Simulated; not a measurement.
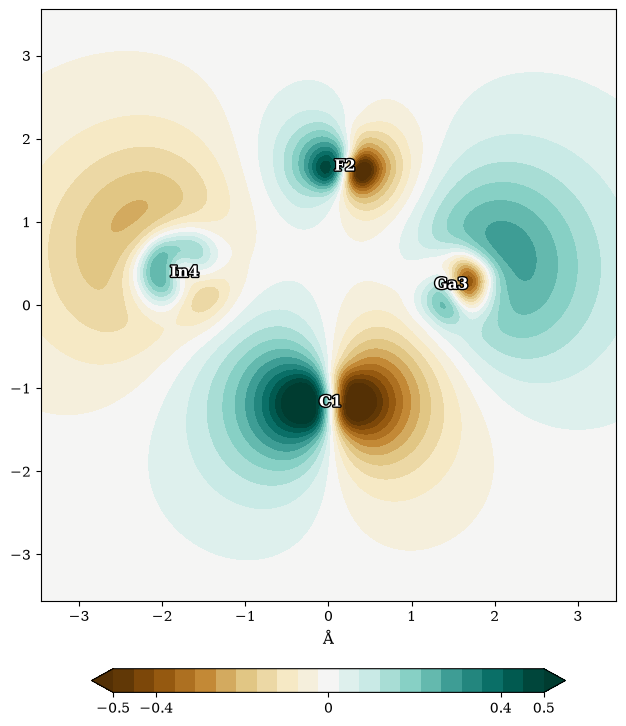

CH2FGaIn (doublet). One frontier orbital on the plane of atoms C1, In4 and F2 (values in Å⁻³ᐟ²; the overall sign is arbitrary).

Geometry: PBE0-D3(BJ)/def2-SVP; core potentials replace the inner electrons of In.

Computed with an electronic-structure code, isolated molecule in a Gaussian basis; Kohn-Sham density functional theory, functional PBE0.

```xyz
6

C    -0.7556   -1.2529   -1.1151
F    -2.1934   -0.1284    1.0653
Ga   -0.4405   -0.8668    0.8541
In   -2.9431   -0.3999   -1.1063
H    -0.6583   -2.3319   -1.3448
H    -0.0320   -0.7179   -1.7605
```

Which orbital is it: HOMO (α) or LUMO (α)?

The HOMO (α), at −5.45 eV. By Hirshfeld shares it lies mainly on Ga3 (about 35 %), In4 (about 30 %) and C1 (about 25 %).

Run time: the run behind this (6 atoms in its input) needed 15 s of wall time on 2 threads of Arm Neoverse V2. The host was shared, so the time is rough. The program was a development build.
